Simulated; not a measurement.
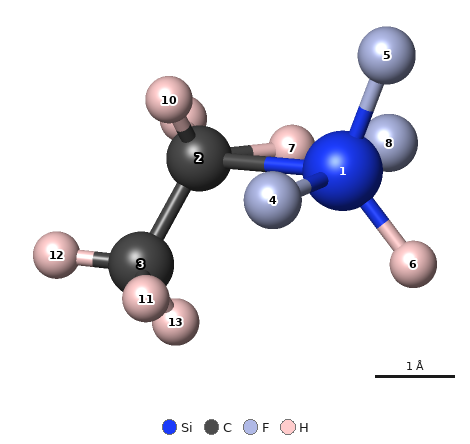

Fig. 1: The structure as given in the input (ball-and-stick view, seen at a tilt; atoms are numbered from 1 in the order of the input).

**Molecular dynamics of C$_{2}$H$_{7}$F$_{3}$Si (part 1 of 3)**

C$_{2}$H$_{7}$F$_{3}$Si, computed with RKS PBE-D4/def2-SVP.

It belongs to a series of runs on one base structure; here: dynamics from the highest image of the converged band. Figures and captions count atoms from 1; the log counts them from 0 in places.

**The input**
```yaml
crystal:
  periodic: [false, false, false]
  atoms:
    - { symbol: Si, position_ang: [-0.169379, -0.008147, 1.447223] }
    - { symbol: C, position_ang: [0.573762, 0.196688, -0.509299] }
    - { symbol: C, position_ang: [-0.577695, 0.048954, -1.510109] }
    - { symbol: F, position_ang: [-1.137019, 1.301746, 1.143109] }
    - { symbol: F, position_ang: [0.831359, 0.666327, 2.543228] }
    - { symbol: H, position_ang: [-1.227957, -0.959707, 1.872328] }
    - { symbol: H, position_ang: [0.945482, -0.810176, 0.281137] }
    - { symbol: F, position_ang: [1.013809, -1.494293, 1.306539] }
    - { symbol: H, position_ang: [1.513871, -0.230345, -0.95026] }
    - { symbol: H, position_ang: [0.862688, 1.250674, -0.31714] }
    - { symbol: H, position_ang: [-1.468214, 0.601784, -1.157436] }
    - { symbol: H, position_ang: [-0.298973, 0.450637, -2.504402] }
    - { symbol: H, position_ang: [-0.861738, -1.014042, -1.644917] }
basis:
  gaussian: { orbitals: def2-SVP }
hamiltonian:
  xc: pbe
  dispersion: d4
md:
  timestep: 0.5
  n_steps: 200
  ensemble: nve
  temperature: 100.0
  initial_velocities: maxwell_boltzmann
  seed: 10938
```

Machine: 4 threads of Arm Neoverse N1, 16 GiB of memory available, shared host.

Run as:
```bash
dft run input.yaml --threads 4 --pin off --max-ram 5120MiB --backend cpu --events-out ev --progress --plain --runs-dir out
```

**Output**
```
Engine: dft, aarch64-unknown-linux-gnu
Functional definition: PBE
  parameter kappa = 0.804
  parameter beta = 0.06672455060314922
  exchange = pbe_x(kappa = kappa, mu = beta*pi^2/3)
  correlation = pbe_c(beta = beta)
1362 factors; their error is unknown
mean field evaluation 1: about -18183.0814 eV, gradient 7.0e1 eV
mean field evaluation 2: about -18167.0455 eV, gradient 1.1e2 eV
mean field evaluation 4: about -18193.3364 eV, gradient 6.5e0 eV
mean field evaluation 8: about -18193.4162 eV, gradient 1.2e-1 eV
mean field evaluation 16: about -18193.3315 eV, gradient 2.1e-3 eV
mean field -18193.33145380 eV, -668.5925990443 hartree, gradient 1.1e-5 eV, S^2 0.000000; 0 other end points of the search recorded, 0 dependent functions left out
the calculation of the forces begins
reference -18193.33148812 eV, -668.5926003055 hartree; 30, 30 occupied and 93, 93 virtual orbitals, 1362 factors
md step     0: t =     0.00 fs  T =   100.0 K  F+E_penalty+E_count = -18193.58017965 eV  E_kin = 0.142186 eV  conserved = -18193.43799365 eV  (31 SCF iters)
these checks for a lower state are left out or cut short: starts, cluster_reference, orbital_swaps, neighbouring_geometries, increment
1362 factors; their error is unknown
mean field -18193.32620485 eV, -668.5924061487 hartree, gradient 1.9e-5 eV, S^2 0.000000; 0 other end points of the search recorded, 0 dependent functions left out
the calculation of the forces begins
reference -18193.32623916 eV, -668.5924074098 hartree; 30, 30 occupied and 93, 93 virtual orbitals, 1362 factors
md step     1: t =     0.50 fs  T =    96.4 K  F+E_penalty+E_count = -18193.57495288 eV  E_kin = 0.137015 eV  conserved = -18193.43793772 eV  (32 SCF iters)
[... from here on the SCF iterations and repeated set-up lines of each step are left out, up to the last step ...]
md step     2: t =     1.00 fs  T =    86.3 K  F+E_penalty+E_count = -18193.56047334 eV  E_kin = 0.122773 eV  conserved = -18193.43770029 eV  (32 SCF iters)
md step     3: t =     1.50 fs  T =    72.6 K  F+E_penalty+E_count = -18193.54060850 eV  E_kin = 0.103267 eV  conserved = -18193.43734184 eV  (31 SCF iters)
md step     4: t =     2.00 fs  T =    59.1 K  F+E_penalty+E_count = -18193.52104904 eV  E_kin = 0.084067 eV  conserved = -18193.43698205 eV  (32 SCF iters)
md step     5: t =     2.50 fs  T =    49.7 K  F+E_penalty+E_count = -18193.50743544 eV  E_kin = 0.070677 eV  conserved = -18193.43675822 eV  (32 SCF iters)
md step     6: t =     3.00 fs  T =    46.8 K  F+E_penalty+E_count = -18193.50325704 eV  E_kin = 0.066499 eV  conserved = -18193.43675827 eV  (32 SCF iters)
md step     7: t =     3.50 fs  T =    50.3 K  F+E_penalty+E_count = -18193.50852514 eV  E_kin = 0.071554 eV  conserved = -18193.43697084 eV  (32 SCF iters)
md step     8: t =     4.00 fs  T =    58.1 K  F+E_penalty+E_count = -18193.51993435 eV  E_kin = 0.082638 eV  conserved = -18193.43729595 eV  (32 SCF iters)
md step     9: t =     4.50 fs  T =    66.7 K  F+E_penalty+E_count = -18193.53237469 eV  E_kin = 0.094772 eV  conserved = -18193.43760237 eV  (32 SCF iters)
md step    10: t =     5.00 fs  T =    72.5 K  F+E_penalty+E_count = -18193.54094489 eV  E_kin = 0.103155 eV  conserved = -18193.43778997 eV  (32 SCF iters)
md step    11: t =     5.50 fs  T =    73.7 K  F+E_penalty+E_count = -18193.54254376 eV  E_kin = 0.104727 eV  conserved = -18193.43781629 eV  (32 SCF iters)
md step    12: t =     6.00 fs  T =    69.6 K  F+E_penalty+E_count = -18193.53659221 eV  E_kin = 0.098900 eV  conserved = -18193.43769171 eV  (32 SCF iters)
md step    13: t =     6.50 fs  T =    61.5 K  F+E_penalty+E_count = -18193.52492274 eV  E_kin = 0.087462 eV  conserved = -18193.43746078 eV  (32 SCF iters)
md step    14: t =     7.00 fs  T =    52.0 K  F+E_penalty+E_count = -18193.51109545 eV  E_kin = 0.073909 eV  conserved = -18193.43718676 eV  (32 SCF iters)
md step    15: t =     7.50 fs  T =    43.9 K  F+E_penalty+E_count = -18193.49939090 eV  E_kin = 0.062451 eV  conserved = -18193.43693957 eV  (32 SCF iters)
md step    16: t =     8.00 fs  T =    40.0 K  F+E_penalty+E_count = -18193.49368962 eV  E_kin = 0.056907 eV  conserved = -18193.43678267 eV  (32 SCF iters)
md step    17: t =     8.50 fs  T =    42.0 K  F+E_penalty+E_count = -18193.49645857 eV  E_kin = 0.059701 eV  conserved = -18193.43675790 eV  (32 SCF iters)
md step    18: t =     9.00 fs  T =    50.1 K  F+E_penalty+E_count = -18193.50808625 eV  E_kin = 0.071213 eV  conserved = -18193.43687318 eV  (32 SCF iters)
md step    19: t =     9.50 fs  T =    63.1 K  F+E_penalty+E_count = -18193.52675701 eV  E_kin = 0.089657 eV  conserved = -18193.43709957 eV  (32 SCF iters)
md step    20: t =    10.00 fs  T =    78.4 K  F+E_penalty+E_count = -18193.54890799 eV  E_kin = 0.111528 eV  conserved = -18193.43738001 eV  (32 SCF iters)
md step    21: t =    10.50 fs  T =    93.2 K  F+E_penalty+E_count = -18193.57013618 eV  E_kin = 0.132492 eV  conserved = -18193.43764391 eV  (32 SCF iters)
md step    22: t =    11.00 fs  T =   104.4 K  F+E_penalty+E_count = -18193.58631992 eV  E_kin = 0.148496 eV  conserved = -18193.43782442 eV  (32 SCF iters)
md step    23: t =    11.50 fs  T =   110.3 K  F+E_penalty+E_count = -18193.59469876 eV  E_kin = 0.156831 eV  conserved = -18193.43786777 eV  (30 SCF iters)
md step    24: t =    12.00 fs  T =   110.4 K  F+E_penalty+E_count = -18193.59470912 eV  E_kin = 0.156961 eV  conserved = -18193.43774862 eV  (31 SCF iters)
md step    25: t =    12.50 fs  T =   106.1 K  F+E_penalty+E_count = -18193.58835576 eV  E_kin = 0.150872 eV  conserved = -18193.43748425 eV  (31 SCF iters)
md step    26: t =    13.00 fs  T =   100.4 K  F+E_penalty+E_count = -18193.57989234 eV  E_kin = 0.142746 eV  conserved = -18193.43714648 eV  (30 SCF iters)
md step    27: t =    13.50 fs  T =    96.9 K  F+E_penalty+E_count = -18193.57466283 eV  E_kin = 0.137810 eV  conserved = -18193.43685240 eV  (31 SCF iters)
md step    28: t =    14.00 fs  T =    98.9 K  F+E_penalty+E_count = -18193.57728316 eV  E_kin = 0.140561 eV  conserved = -18193.43672234 eV  (31 SCF iters)
md step    29: t =    14.50 fs  T =   107.6 K  F+E_penalty+E_count = -18193.58981689 eV  E_kin = 0.152997 eV  conserved = -18193.43681959 eV  (31 SCF iters)
md step    30: t =    15.00 fs  T =   122.2 K  F+E_penalty+E_count = -18193.61083675 eV  E_kin = 0.173725 eV  conserved = -18193.43711168 eV  (31 SCF iters)
md step    31: t =    15.50 fs  T =   139.6 K  F+E_penalty+E_count = -18193.63592137 eV  E_kin = 0.198434 eV  conserved = -18193.43748718 eV  (30 SCF iters)
md step    32: t =    16.00 fs  T =   155.8 K  F+E_penalty+E_count = -18193.65935830 eV  E_kin = 0.221549 eV  conserved = -18193.43780972 eV  (30 SCF iters)
md step    33: t =    16.50 fs  T =   167.6 K  F+E_penalty+E_count = -18193.67624182 eV  E_kin = 0.238268 eV  conserved = -18193.43797345 eV  (30 SCF iters)
md step    34: t =    17.00 fs  T =   173.2 K  F+E_penalty+E_count = -18193.68412814 eV  E_kin = 0.246196 eV  conserved = -18193.43793172 eV  (31 SCF iters)
md step    35: t =    17.50 fs  T =   173.1 K  F+E_penalty+E_count = -18193.68378757 eV  E_kin = 0.246089 eV  conserved = -18193.43769838 eV  (30 SCF iters)
md step    36: t =    18.00 fs  T =   169.9 K  F+E_penalty+E_count = -18193.67897442 eV  E_kin = 0.241631 eV  conserved = -18193.43734333 eV  (31 SCF iters)
md step    37: t =    18.50 fs  T =   167.6 K  F+E_penalty+E_count = -18193.67530953 eV  E_kin = 0.238331 eV  conserved = -18193.43697817 eV  (31 SCF iters)
md step    38: t =    19.00 fs  T =   170.1 K  F+E_penalty+E_count = -18193.67852262 eV  E_kin = 0.241795 eV  conserved = -18193.43672752 eV  (30 SCF iters)
md step    39: t =    19.50 fs  T =   179.9 K  F+E_penalty+E_count = -18193.69252863 eV  E_kin = 0.255846 eV  conserved = -18193.43668249 eV  (30 SCF iters)
md step    40: t =    20.00 fs  T =   197.8 K  F+E_penalty+E_count = -18193.71803766 eV  E_kin = 0.281177 eV  conserved = -18193.43686053 eV  (31 SCF iters)
md step    41: t =    20.50 fs  T =   221.6 K  F+E_penalty+E_count = -18193.75230254 eV  E_kin = 0.315106 eV  conserved = -18193.43719657 eV  (31 SCF iters)
md step    42: t =    21.00 fs  T =   247.9 K  F+E_penalty+E_count = -18193.79011700 eV  E_kin = 0.352541 eV  conserved = -18193.43757647 eV  (30 SCF iters)
md step    43: t =    21.50 fs  T =   272.7 K  F+E_penalty+E_count = -18193.82556983 eV  E_kin = 0.387682 eV  conserved = -18193.43788825 eV  (30 SCF iters)
md step    44: t =    22.00 fs  T =   292.4 K  F+E_penalty+E_count = -18193.85379811 eV  E_kin = 0.415740 eV  conserved = -18193.43805764 eV  (31 SCF iters)
md step    45: t =    22.50 fs  T =   305.3 K  F+E_penalty+E_count = -18193.87218166 eV  E_kin = 0.434125 eV  conserved = -18193.43805710 eV  (30 SCF iters)
md step    46: t =    23.00 fs  T =   311.5 K  F+E_penalty+E_count = -18193.88080867 eV  E_kin = 0.442910 eV  conserved = -18193.43789859 eV  (30 SCF iters)
md step    47: t =    23.50 fs  T =   312.7 K  F+E_penalty+E_count = -18193.88230121 eV  E_kin = 0.444679 eV  conserved = -18193.43762228 eV  (30 SCF iters)
md step    48: t =    24.00 fs  T =   312.2 K  F+E_penalty+E_count = -18193.88114250 eV  E_kin = 0.443846 eV  conserved = -18193.43729616 eV  (30 SCF iters)
md step    49: t =    24.50 fs  T =   313.4 K  F+E_penalty+E_count = -18193.88256383 eV  E_kin = 0.445552 eV  conserved = -18193.43701198 eV  (30 SCF iters)
md step    50: t =    25.00 fs  T =   319.4 K  F+E_penalty+E_count = -18193.89107067 eV  E_kin = 0.454199 eV  conserved = -18193.43687182 eV  (29 SCF iters)
md step    51: t =    25.50 fs  T =   331.9 K  F+E_penalty+E_count = -18193.90885842 eV  E_kin = 0.471905 eV  conserved = -18193.43695313 eV  (29 SCF iters, 3 dispersion substeps)
md step    52: t =    26.00 fs  T =   349.8 K  F+E_penalty+E_count = -18193.93465844 eV  E_kin = 0.497395 eV  conserved = -18193.43726346 eV  (30 SCF iters, 3 dispersion substeps)
md step    53: t =    26.50 fs  T =   369.9 K  F+E_penalty+E_count = -18193.96369015 eV  E_kin = 0.525980 eV  conserved = -18193.43771048 eV  (30 SCF iters, 3 dispersion substeps)
md step    54: t =    27.00 fs  T =   387.5 K  F+E_penalty+E_count = -18193.98914708 eV  E_kin = 0.551033 eV  conserved = -18193.43811394 eV  (30 SCF iters, 3 dispersion substeps)
md step    55: t =    27.50 fs  T =   398.6 K  F+E_penalty+E_count = -18194.00497958 eV  E_kin = 0.566704 eV  conserved = -18193.43827550 eV  (30 SCF iters, 3 dispersion substeps)
md step    56: t =    28.00 fs  T =   401.4 K  F+E_penalty+E_count = -18194.00887541 eV  E_kin = 0.570784 eV  conserved = -18193.43809113 eV  (31 SCF iters, 3 dispersion substeps)
md step    57: t =    28.50 fs  T =   398.1 K  F+E_penalty+E_count = -18194.00373445 eV  E_kin = 0.566085 eV  conserved = -18193.43764950 eV  (30 SCF iters, 3 dispersion substeps)
md step    58: t =    29.00 fs  T =   393.2 K  F+E_penalty+E_count = -18193.99626379 eV  E_kin = 0.559054 eV  conserved = -18193.43720984 eV  (30 SCF iters, 3 dispersion substeps)
md step    59: t =    29.50 fs  T =   391.1 K  F+E_penalty+E_count = -18193.99311669 eV  E_kin = 0.556094 eV  conserved = -18193.43702250 eV  (31 SCF iters, 3 dispersion substeps)
md step    60: t =    30.00 fs  T =   393.9 K  F+E_penalty+E_count = -18193.99720766 eV  E_kin = 0.560073 eV  conserved = -18193.43713501 eV  (30 SCF iters, 3 dispersion substeps)
md step    61: t =    30.50 fs  T =   400.6 K  F+E_penalty+E_count = -18194.00695728 eV  E_kin = 0.569569 eV  conserved = -18193.43738784 eV  (30 SCF iters, 3 dispersion substeps)
md step    62: t =    31.00 fs  T =   408.6 K  F+E_penalty+E_count = -18194.01856462 eV  E_kin = 0.580980 eV  conserved = -18193.43758455 eV  (30 SCF iters, 3 dispersion substeps)
md step    63: t =    31.50 fs  T =   415.9 K  F+E_penalty+E_count = -18194.02893499 eV  E_kin = 0.591302 eV  conserved = -18193.43763330 eV  (30 SCF iters, 3 dispersion substeps)
md step    64: t =    32.00 fs  T =   421.7 K  F+E_penalty+E_count = -18194.03716484 eV  E_kin = 0.599608 eV  conserved = -18193.43755639 eV  (30 SCF iters, 3 dispersion substeps)
md step    65: t =    32.50 fs  T =   426.8 K  F+E_penalty+E_count = -18194.04432802 eV  E_kin = 0.606904 eV  conserved = -18193.43742356 eV  (30 SCF iters, 3 dispersion substeps)
md step    66: t =    33.00 fs  T =   432.6 K  F+E_penalty+E_count = -18194.05244382 eV  E_kin = 0.615141 eV  conserved = -18193.43730277 eV  (30 SCF iters, 3 dispersion substeps)
md step    67: t =    33.50 fs  T =   440.4 K  F+E_penalty+E_count = -18194.06340321 eV  E_kin = 0.626160 eV  conserved = -18193.43724338 eV  (30 SCF iters, 3 dispersion substeps)
md step    68: t =    34.00 fs  T =   450.7 K  F+E_penalty+E_count = -18194.07815621 eV  E_kin = 0.640879 eV  conserved = -18193.43727757 eV  (30 SCF iters, 3 dispersion substeps)
md step    69: t =    34.50 fs  T =   463.3 K  F+E_penalty+E_count = -18194.09619145 eV  E_kin = 0.658773 eV  conserved = -18193.43741858 eV  (30 SCF iters, 3 dispersion substeps)
md step    70: t =    35.00 fs  T =   476.6 K  F+E_penalty+E_count = -18194.11535858 eV  E_kin = 0.677711 eV  conserved = -18193.43764760 eV  (30 SCF iters, 3 dispersion substeps)
md step    71: t =    35.50 fs  T =   488.3 K  F+E_penalty+E_count = -18194.13222560 eV  E_kin = 0.694330 eV  conserved = -18193.43789565 eV  (30 SCF iters, 3 dispersion substeps)
md step    72: t =    36.00 fs  T =   496.0 K  F+E_penalty+E_count = -18194.14322594 eV  E_kin = 0.705190 eV  conserved = -18193.43803635 eV  (31 SCF iters, 3 dispersion substeps)
md step    73: t =    36.50 fs  T =   498.4 K  F+E_penalty+E_count = -18194.14663072 eV  E_kin = 0.708706 eV  conserved = -18193.43792494 eV  (30 SCF iters, 3 dispersion substeps)
md step    74: t =    37.00 fs  T =   497.3 K  F+E_penalty+E_count = -18194.14464735 eV  E_kin = 0.707133 eV  conserved = -18193.43751459 eV  (30 SCF iters, 3 dispersion substeps)
md step    75: t =    37.50 fs  T =   497.2 K  F+E_penalty+E_count = -18194.14387923 eV  E_kin = 0.706887 eV  conserved = -18193.43699189 eV  (31 SCF iters, 3 dispersion substeps)
md step    76: t =    38.00 fs  T =   503.3 K  F+E_penalty+E_count = -18194.15230377 eV  E_kin = 0.715559 eV  conserved = -18193.43674503 eV  (30 SCF iters, 3 dispersion substeps)
md step    77: t =    38.50 fs  T =   518.0 K  F+E_penalty+E_count = -18194.17351573 eV  E_kin = 0.736467 eV  conserved = -18193.43704877 eV  (31 SCF iters, 3 dispersion substeps)
md step    78: t =    39.00 fs  T =   538.1 K  F+E_penalty+E_count = -18194.20282097 eV  E_kin = 0.765066 eV  conserved = -18193.43775523 eV  (31 SCF iters, 3 dispersion substeps)
md step    79: t =    39.50 fs  T =   556.4 K  F+E_penalty+E_count = -18194.22945246 eV  E_kin = 0.791053 eV  conserved = -18193.43839977 eV  (32 SCF iters, 3 dispersion substeps)
md step    80: t =    40.00 fs  T =   566.0 K  F+E_penalty+E_count = -18194.24339773 eV  E_kin = 0.804789 eV  conserved = -18193.43860855 eV  (31 SCF iters, 3 dispersion substeps)
md step    81: t =    40.50 fs  T =   564.6 K  F+E_penalty+E_count = -18194.24109080 eV  E_kin = 0.802755 eV  conserved = -18193.43833546 eV  (29 SCF iters, 3 dispersion substeps)
md step    82: t =    41.00 fs  T =   554.6 K  F+E_penalty+E_count = -18194.22637681 eV  E_kin = 0.788595 eV  conserved = -18193.43778135 eV  (31 SCF iters, 3 dispersion substeps)
md step    83: t =    41.50 fs  T =   541.9 K  F+E_penalty+E_count = -18194.20764370 eV  E_kin = 0.770439 eV  conserved = -18193.43720478 eV  (32 SCF iters, 3 dispersion substeps)
md step    84: t =    42.00 fs  T =   532.4 K  F+E_penalty+E_count = -18194.19385321 eV  E_kin = 0.757054 eV  conserved = -18193.43679934 eV  (32 SCF iters, 3 dispersion substeps)
md step    85: t =    42.50 fs  T =   530.8 K  F+E_penalty+E_count = -18194.19141232 eV  E_kin = 0.754748 eV  conserved = -18193.43666473 eV  (32 SCF iters, 3 dispersion substeps)
md step    86: t =    43.00 fs  T =   538.5 K  F+E_penalty+E_count = -18194.20248892 eV  E_kin = 0.765670 eV  conserved = -18193.43681902 eV  (32 SCF iters, 3 dispersion substeps)
md step    87: t =    43.50 fs  T =   553.8 K  F+E_penalty+E_count = -18194.22465657 eV  E_kin = 0.787439 eV  conserved = -18193.43721778 eV  (31 SCF iters, 3 dispersion substeps)
md step    88: t =    44.00 fs  T =   572.4 K  F+E_penalty+E_count = -18194.25163449 eV  E_kin = 0.813881 eV  conserved = -18193.43775370 eV  (31 SCF iters, 3 dispersion substeps)
md step    89: t =    44.50 fs  T =   588.6 K  F+E_penalty+E_count = -18194.27509878 eV  E_kin = 0.836853 eV  conserved = -18193.43824542 eV  (31 SCF iters, 3 dispersion substeps)
md step    90: t =    45.00 fs  T =   597.2 K  F+E_penalty+E_count = -18194.28762916 eV  E_kin = 0.849171 eV  conserved = -18193.43845820 eV  (30 SCF iters, 3 dispersion substeps)
```

Cost: the PBE-D4/def2-SVP dynamics run behind this (13 atoms in its input) needed 7.2 min on 4 threads of Arm Neoverse N1. The machine was shared, so the time is rough. The program was a development build.
